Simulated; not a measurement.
Run report: CH$_{4}$F$_{2}$O$_{2}$Si, molecular dynamics (part 1 of 2)

CH$_{4}$F$_{2}$O$_{2}$Si, computed with RKS PBE0-D4/6-31G.

One setting was made poor on purpose. It belongs to a series of runs on one base structure; here: dynamics from the start. Figures and captions count atoms from 1; the log counts them from 0 in places.

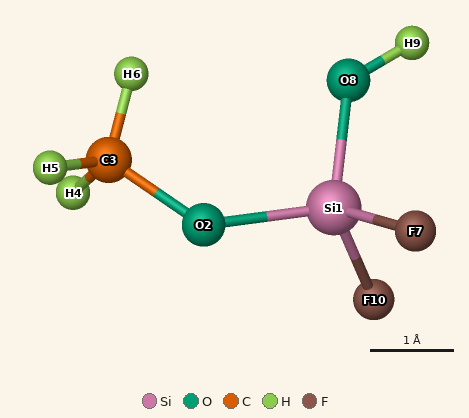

**Figure 1.** The starting structure (ball-and-stick view, seen at a tilt; atoms are numbered from 1 in the order of the input). Bond lengths as drawn: C–H 1.09 Å, C–O 1.45 Å, F–Si 1.66 to 1.67 Å, H–O 0.96 Å and O–Si 1.66 to 1.67 Å.

## Key numbers

```tsv
quantity	value
outcome	finished
mean temperature over the second half	969 K
trajectory	100 steps, 100 fs
ensemble	nvt_langevin
temperature in the input	1000.0 K
time step	1.0 fs
potential energy (last step)	−18492.6550 eV
mean-field energy (last step)	−18492.4870 eV
largest force (length of the vector) (last step)	4.952 eV/Å
hardware	1 thread of Arm Neoverse V1, 24 GiB of memory available, shared host
wall time	6.2 min
peak memory	0.14 GiB
```

A deliberately poor setting: friction. So short a trajectory is not equilibrated. The logged temperature at the start can lie below the typed one, since it is counted over all degrees of freedom.

## Input file
```yaml
crystal:
  periodic: [false, false, false]
  atoms:
    - { symbol: Si, position_ang: [-0.113133, -0.158545, -0.027321] }
    - { symbol: O, position_ang: [-0.138509, -0.649198, 1.558104] }
    - { symbol: C, position_ang: [-1.125458, -0.360238, 2.574965] }
    - { symbol: H, position_ang: [-1.905868, -1.125031, 2.552268] }
    - { symbol: H, position_ang: [-0.605735, -0.394802, 3.531364] }
    - { symbol: H, position_ang: [-1.567864, 0.627125, 2.420697] }
    - { symbol: F, position_ang: [1.439082, 0.254279, -0.461166] }
    - { symbol: O, position_ang: [-1.168647, 1.121978, -0.201098] }
    - { symbol: H, position_ang: [-1.403189, 1.6443, -0.974941] }
    - { symbol: F, position_ang: [-0.515479, -1.390266, -1.07747] }
basis:
  gaussian: { orbitals: "6-31G" }
hamiltonian:
  xc: pbe0
  dispersion: d4
md:
  timestep: 1.0
  n_steps: 100
  ensemble: nvt_langevin
  temperature: 1000.0
  initial_velocities: maxwell_boltzmann
  seed: 372124
  friction: 0.5
```

Launch command:
```bash
dft run input.yaml --threads 1 --pin off --max-ram 2048MiB --backend cpu --events-out ev --progress --plain --runs-dir out
```

## Log
```
Engine: dft, aarch64-unknown-linux-gnu
Functional definition: PBE0
  parameter a = 0.25
  parameter kappa = 0.804
  parameter beta = 0.06672455060314922
  exchange = (1 - a)*pbe_x(kappa = kappa, mu = beta*pi^2/3) + a*exact_x
  correlation = pbe_c(beta = beta)
796 factors; integrals over basis functions are off by at most 1.6e-4 eV
mean field evaluation 1: about -18485.2650 eV, gradient 6.8e1 eV
mean field evaluation 2: about -18478.5337 eV, gradient 9.2e1 eV
mean field evaluation 4: about -18493.3788 eV, gradient 2.8e0 eV
mean field evaluation 8: about -18493.4473 eV, gradient 1.3e-1 eV
mean field evaluation 16: about -18493.4473 eV, gradient 8.0e-6 eV
mean field -18493.44731812 eV, -679.6216536322 hartree, gradient 8.0e-6 eV, S^2 0.000000; 0 other end points of the search recorded, 0 dependent functions left out
the calculation of the forces begins
reference -18493.44734321 eV, -679.6216545541 hartree; 29, 29 occupied and 37, 37 virtual orbitals, 796 factors
md step     0: t =     0.00 fs  T =   900.0 K  F+E_penalty+E_count = -18493.61319383 eV  E_kin = 1.163340 eV  (26 SCF iters)
these checks for a lower state are left out or cut short: starts, cluster_reference, orbital_swaps, neighbouring_geometries, increment
796 factors; integrals over basis functions are off by at most 1.6e-4 eV
mean field -18493.39811601 eV, -679.6198454879 hartree, gradient 2.4e-5 eV, S^2 0.000000; 0 other end points of the search recorded, 0 dependent functions left out
the calculation of the forces begins
reference -18493.39814119 eV, -679.6198464131 hartree; 29, 29 occupied and 37, 37 virtual orbitals, 796 factors
md step     1: t =     1.00 fs  T =   733.0 K  F+E_penalty+E_count = -18493.56358547 eV  E_kin = 0.947506 eV  (30 SCF iters, 3 dispersion substeps)
[... from here on the SCF iterations and repeated set-up lines of each step are left out, up to the last step ...]
md step     2: t =     2.00 fs  T =   683.1 K  F+E_penalty+E_count = -18493.48207063 eV  E_kin = 0.882923 eV  (29 SCF iters, 3 dispersion substeps)
md step     3: t =     3.00 fs  T =   679.4 K  F+E_penalty+E_count = -18493.42592487 eV  E_kin = 0.878140 eV  (30 SCF iters, 3 dispersion substeps)
md step     4: t =     4.00 fs  T =   431.5 K  F+E_penalty+E_count = -18493.33735831 eV  E_kin = 0.557757 eV  (30 SCF iters, 3 dispersion substeps)
md step     5: t =     5.00 fs  T =   679.7 K  F+E_penalty+E_count = -18493.27229460 eV  E_kin = 0.878623 eV  (30 SCF iters, 3 dispersion substeps)
md step     6: t =     6.00 fs  T =   704.0 K  F+E_penalty+E_count = -18493.31326129 eV  E_kin = 0.910029 eV  (29 SCF iters, 3 dispersion substeps)
md step     7: t =     7.00 fs  T =  1122.9 K  F+E_penalty+E_count = -18493.27377766 eV  E_kin = 1.451427 eV  (31 SCF iters, 3 dispersion substeps)
md step     8: t =     8.00 fs  T =   794.7 K  F+E_penalty+E_count = -18493.06789278 eV  E_kin = 1.027278 eV  (30 SCF iters, 3 dispersion substeps)
md step     9: t =     9.00 fs  T =   942.1 K  F+E_penalty+E_count = -18492.86865359 eV  E_kin = 1.217806 eV  (30 SCF iters, 3 dispersion substeps)
md step    10: t =    10.00 fs  T =   637.6 K  F+E_penalty+E_count = -18492.82642983 eV  E_kin = 0.824163 eV  (30 SCF iters, 3 dispersion substeps)
md step    11: t =    11.00 fs  T =   485.9 K  F+E_penalty+E_count = -18492.92462577 eV  E_kin = 0.628117 eV  (30 SCF iters, 3 dispersion substeps)
md step    12: t =    12.00 fs  T =   630.5 K  F+E_penalty+E_count = -18492.97224782 eV  E_kin = 0.814922 eV  (29 SCF iters, 3 dispersion substeps)
md step    13: t =    13.00 fs  T =   801.7 K  F+E_penalty+E_count = -18493.01920240 eV  E_kin = 1.036248 eV  (30 SCF iters, 3 dispersion substeps)
md step    14: t =    14.00 fs  T =  1020.0 K  F+E_penalty+E_count = -18493.01767837 eV  E_kin = 1.318452 eV  (29 SCF iters, 3 dispersion substeps)
md step    15: t =    15.00 fs  T =  1690.3 K  F+E_penalty+E_count = -18492.96165885 eV  E_kin = 2.184852 eV  (31 SCF iters, 3 dispersion substeps)
md step    16: t =    16.00 fs  T =   780.2 K  F+E_penalty+E_count = -18492.83463705 eV  E_kin = 1.008503 eV  (31 SCF iters, 5 dispersion substeps)
md step    17: t =    17.00 fs  T =  1383.9 K  F+E_penalty+E_count = -18492.76672906 eV  E_kin = 1.788808 eV  (28 SCF iters, 5 dispersion substeps)
md step    18: t =    18.00 fs  T =  1007.1 K  F+E_penalty+E_count = -18492.75411442 eV  E_kin = 1.301751 eV  (31 SCF iters, 5 dispersion substeps)
md step    19: t =    19.00 fs  T =   894.7 K  F+E_penalty+E_count = -18492.79803781 eV  E_kin = 1.156494 eV  (30 SCF iters, 5 dispersion substeps)
md step    20: t =    20.00 fs  T =  1002.1 K  F+E_penalty+E_count = -18492.78623418 eV  E_kin = 1.295329 eV  (30 SCF iters, 5 dispersion substeps)
md step    21: t =    21.00 fs  T =  1239.3 K  F+E_penalty+E_count = -18492.70268047 eV  E_kin = 1.601931 eV  (29 SCF iters, 5 dispersion substeps)
md step    22: t =    22.00 fs  T =   829.6 K  F+E_penalty+E_count = -18492.54032053 eV  E_kin = 1.072392 eV  (31 SCF iters, 5 dispersion substeps)
md step    23: t =    23.00 fs  T =  1030.5 K  F+E_penalty+E_count = -18492.39458109 eV  E_kin = 1.331981 eV  (30 SCF iters, 5 dispersion substeps)
md step    24: t =    24.00 fs  T =  1047.2 K  F+E_penalty+E_count = -18492.61196585 eV  E_kin = 1.353577 eV  (29 SCF iters, 5 dispersion substeps)
md step    25: t =    25.00 fs  T =  1228.5 K  F+E_penalty+E_count = -18492.80653883 eV  E_kin = 1.588001 eV  (30 SCF iters, 5 dispersion substeps)
md step    26: t =    26.00 fs  T =  1510.5 K  F+E_penalty+E_count = -18492.62472106 eV  E_kin = 1.952468 eV  (30 SCF iters, 5 dispersion substeps)
md step    27: t =    27.00 fs  T =   953.8 K  F+E_penalty+E_count = -18492.54591885 eV  E_kin = 1.232920 eV  (32 SCF iters, 5 dispersion substeps)
md step    28: t =    28.00 fs  T =  1217.9 K  F+E_penalty+E_count = -18492.73769980 eV  E_kin = 1.574241 eV  (31 SCF iters, 5 dispersion substeps)
md step    29: t =    29.00 fs  T =  1255.3 K  F+E_penalty+E_count = -18492.83241588 eV  E_kin = 1.622612 eV  (31 SCF iters, 5 dispersion substeps)
md step    30: t =    30.00 fs  T =  1085.3 K  F+E_penalty+E_count = -18492.91823462 eV  E_kin = 1.402828 eV  (30 SCF iters, 5 dispersion substeps)
md step    31: t =    31.00 fs  T =  1384.2 K  F+E_penalty+E_count = -18493.13684521 eV  E_kin = 1.789155 eV  (32 SCF iters, 5 dispersion substeps)
md step    32: t =    32.00 fs  T =  1139.5 K  F+E_penalty+E_count = -18493.08734015 eV  E_kin = 1.472934 eV  (31 SCF iters, 5 dispersion substeps)
md step    33: t =    33.00 fs  T =   799.1 K  F+E_penalty+E_count = -18493.01698745 eV  E_kin = 1.032970 eV  (31 SCF iters, 5 dispersion substeps)
md step    34: t =    34.00 fs  T =  1084.2 K  F+E_penalty+E_count = -18492.93589661 eV  E_kin = 1.401496 eV  (30 SCF iters, 5 dispersion substeps)
md step    35: t =    35.00 fs  T =   709.5 K  F+E_penalty+E_count = -18492.86571556 eV  E_kin = 0.917080 eV  (30 SCF iters, 5 dispersion substeps)
md step    36: t =    36.00 fs  T =  1262.3 K  F+E_penalty+E_count = -18492.89398324 eV  E_kin = 1.631591 eV  (27 SCF iters, 5 dispersion substeps)
md step    37: t =    37.00 fs  T =  1373.4 K  F+E_penalty+E_count = -18492.98570728 eV  E_kin = 1.775305 eV  (30 SCF iters, 5 dispersion substeps)
md step    38: t =    38.00 fs  T =  1142.3 K  F+E_penalty+E_count = -18493.11385871 eV  E_kin = 1.476573 eV  (30 SCF iters, 5 dispersion substeps)
md step    39: t =    39.00 fs  T =  1021.4 K  F+E_penalty+E_count = -18493.15724747 eV  E_kin = 1.320322 eV  (30 SCF iters, 5 dispersion substeps)
md step    40: t =    40.00 fs  T =  1173.9 K  F+E_penalty+E_count = -18493.18215734 eV  E_kin = 1.517356 eV  (31 SCF iters, 5 dispersion substeps)
md step    41: t =    41.00 fs  T =  1037.9 K  F+E_penalty+E_count = -18493.12490768 eV  E_kin = 1.341561 eV  (29 SCF iters, 5 dispersion substeps)
md step    42: t =    42.00 fs  T =   900.6 K  F+E_penalty+E_count = -18493.04648784 eV  E_kin = 1.164122 eV  (31 SCF iters, 5 dispersion substeps)
md step    43: t =    43.00 fs  T =   983.0 K  F+E_penalty+E_count = -18492.90689610 eV  E_kin = 1.270569 eV  (30 SCF iters, 5 dispersion substeps)
md step    44: t =    44.00 fs  T =  1079.3 K  F+E_penalty+E_count = -18492.97396454 eV  E_kin = 1.395049 eV  (30 SCF iters, 5 dispersion substeps)
md step    45: t =    45.00 fs  T =   622.1 K  F+E_penalty+E_count = -18492.96042600 eV  E_kin = 0.804161 eV  (30 SCF iters, 5 dispersion substeps)
md step    46: t =    46.00 fs  T =   742.5 K  F+E_penalty+E_count = -18492.95128974 eV  E_kin = 0.959719 eV  (30 SCF iters, 5 dispersion substeps)
md step    47: t =    47.00 fs  T =   845.8 K  F+E_penalty+E_count = -18493.13457840 eV  E_kin = 1.093328 eV  (30 SCF iters, 5 dispersion substeps)
md step    48: t =    48.00 fs  T =  1336.3 K  F+E_penalty+E_count = -18493.17713867 eV  E_kin = 1.727362 eV  (30 SCF iters, 5 dispersion substeps)
md step    49: t =    49.00 fs  T =  1109.5 K  F+E_penalty+E_count = -18493.07053123 eV  E_kin = 1.434199 eV  (30 SCF iters, 5 dispersion substeps)
md step    50: t =    50.00 fs  T =   742.9 K  F+E_penalty+E_count = -18492.92653587 eV  E_kin = 0.960260 eV  (30 SCF iters, 5 dispersion substeps)
md step    51: t =    51.00 fs  T =  1182.5 K  F+E_penalty+E_count = -18492.74437879 eV  E_kin = 1.528553 eV  (29 SCF iters, 5 dispersion substeps)
md step    52: t =    52.00 fs  T =   844.7 K  F+E_penalty+E_count = -18492.19373519 eV  E_kin = 1.091877 eV  (28 SCF iters, 5 dispersion substeps)
md step    53: t =    53.00 fs  T =  1185.2 K  F+E_penalty+E_count = -18492.23762369 eV  E_kin = 1.532025 eV  (30 SCF iters, 5 dispersion substeps)
md step    54: t =    54.00 fs  T =  1471.5 K  F+E_penalty+E_count = -18492.78630188 eV  E_kin = 1.902029 eV  (29 SCF iters, 5 dispersion substeps)
md step    55: t =    55.00 fs  T =  1292.5 K  F+E_penalty+E_count = -18493.03184414 eV  E_kin = 1.670691 eV  (28 SCF iters, 5 dispersion substeps)
md step    56: t =    56.00 fs  T =  1620.8 K  F+E_penalty+E_count = -18493.10243779 eV  E_kin = 2.095089 eV  (30 SCF iters, 5 dispersion substeps)
md step    57: t =    57.00 fs  T =  1269.5 K  F+E_penalty+E_count = -18493.06459255 eV  E_kin = 1.640918 eV  (30 SCF iters, 5 dispersion substeps)
md step    58: t =    58.00 fs  T =   957.7 K  F+E_penalty+E_count = -18492.98604384 eV  E_kin = 1.237877 eV  (30 SCF iters, 5 dispersion substeps)
md step    59: t =    59.00 fs  T =   932.9 K  F+E_penalty+E_count = -18492.92074165 eV  E_kin = 1.205816 eV  (28 SCF iters, 5 dispersion substeps)
md step    60: t =    60.00 fs  T =   909.4 K  F+E_penalty+E_count = -18492.86474791 eV  E_kin = 1.175437 eV  (30 SCF iters, 5 dispersion substeps)
md step    61: t =    61.00 fs  T =   744.9 K  F+E_penalty+E_count = -18492.86798722 eV  E_kin = 0.962865 eV  (29 SCF iters, 5 dispersion substeps)
md step    62: t =    62.00 fs  T =   956.4 K  F+E_penalty+E_count = -18492.82538203 eV  E_kin = 1.236244 eV  (29 SCF iters, 5 dispersion substeps)
md step    63: t =    63.00 fs  T =   877.4 K  F+E_penalty+E_count = -18492.71868140 eV  E_kin = 1.134088 eV  (29 SCF iters, 5 dispersion substeps)
md step    64: t =    64.00 fs  T =   938.0 K  F+E_penalty+E_count = -18492.74930515 eV  E_kin = 1.212479 eV  (29 SCF iters, 5 dispersion substeps)
md step    65: t =    65.00 fs  T =   766.8 K  F+E_penalty+E_count = -18492.70867424 eV  E_kin = 0.991190 eV  (29 SCF iters, 5 dispersion substeps)
md step    66: t =    66.00 fs  T =   754.0 K  F+E_penalty+E_count = -18492.57640410 eV  E_kin = 0.974578 eV  (29 SCF iters, 5 dispersion substeps)
md step    67: t =    67.00 fs  T =   663.9 K  F+E_penalty+E_count = -18492.52220374 eV  E_kin = 0.858189 eV  (30 SCF iters, 5 dispersion substeps)
md step    68: t =    68.00 fs  T =  1073.3 K  F+E_penalty+E_count = -18492.59497661 eV  E_kin = 1.387379 eV  (29 SCF iters, 5 dispersion substeps)
md step    69: t =    69.00 fs  T =   596.3 K  F+E_penalty+E_count = -18492.66547382 eV  E_kin = 0.770735 eV  (29 SCF iters, 5 dispersion substeps)
md step    70: t =    70.00 fs  T =   884.9 K  F+E_penalty+E_count = -18492.72705731 eV  E_kin = 1.143843 eV  (29 SCF iters, 5 dispersion substeps)
md step    71: t =    71.00 fs  T =  1119.6 K  F+E_penalty+E_count = -18492.77308503 eV  E_kin = 1.447165 eV  (29 SCF iters, 5 dispersion substeps)
md step    72: t =    72.00 fs  T =  1378.9 K  F+E_penalty+E_count = -18492.67152486 eV  E_kin = 1.782411 eV  (28 SCF iters, 5 dispersion substeps)
md step    73: t =    73.00 fs  T =  1071.6 K  F+E_penalty+E_count = -18492.37719787 eV  E_kin = 1.385189 eV  (30 SCF iters, 5 dispersion substeps)
md step    74: t =    74.00 fs  T =   976.2 K  F+E_penalty+E_count = -18492.13808739 eV  E_kin = 1.261832 eV  (30 SCF iters, 5 dispersion substeps)
md step    75: t =    75.00 fs  T =  1121.8 K  F+E_penalty+E_count = -18492.08269935 eV  E_kin = 1.450067 eV  (27 SCF iters, 5 dispersion substeps)
md step    76: t =    76.00 fs  T =  1143.6 K  F+E_penalty+E_count = -18492.16681015 eV  E_kin = 1.478226 eV  (29 SCF iters, 5 dispersion substeps)
md step    77: t =    77.00 fs  T =   561.3 K  F+E_penalty+E_count = -18492.44877777 eV  E_kin = 0.725597 eV  (30 SCF iters, 5 dispersion substeps)
md step    78: t =    78.00 fs  T =   493.2 K  F+E_penalty+E_count = -18492.65760408 eV  E_kin = 0.637459 eV  (30 SCF iters, 5 dispersion substeps)
md step    79: t =    79.00 fs  T =   649.8 K  F+E_penalty+E_count = -18492.77466073 eV  E_kin = 0.839879 eV  (30 SCF iters, 5 dispersion substeps)
md step    80: t =    80.00 fs  T =   607.6 K  F+E_penalty+E_count = -18492.90350525 eV  E_kin = 0.785352 eV  (30 SCF iters, 5 dispersion substeps)
md step    81: t =    81.00 fs  T =   795.3 K  F+E_penalty+E_count = -18492.88609516 eV  E_kin = 1.027942 eV  (27 SCF iters, 5 dispersion substeps)
md step    82: t =    82.00 fs  T =  1104.7 K  F+E_penalty+E_count = -18492.74281455 eV  E_kin = 1.427986 eV  (27 SCF iters, 5 dispersion substeps)
md step    83: t =    83.00 fs  T =  1239.2 K  F+E_penalty+E_count = -18492.66768726 eV  E_kin = 1.601765 eV  (29 SCF iters, 5 dispersion substeps)
md step    84: t =    84.00 fs  T =   907.5 K  F+E_penalty+E_count = -18492.71821875 eV  E_kin = 1.173001 eV  (29 SCF iters, 5 dispersion substeps)
md step    85: t =    85.00 fs  T =   673.3 K  F+E_penalty+E_count = -18492.69564190 eV  E_kin = 0.870321 eV  (29 SCF iters, 5 dispersion substeps)
md step    86: t =    86.00 fs  T =   896.8 K  F+E_penalty+E_count = -18492.72663789 eV  E_kin = 1.159239 eV  (30 SCF iters, 5 dispersion substeps)
md step    87: t =    87.00 fs  T =  1029.5 K  F+E_penalty+E_count = -18492.76317603 eV  E_kin = 1.330711 eV  (30 SCF iters, 5 dispersion substeps)
```
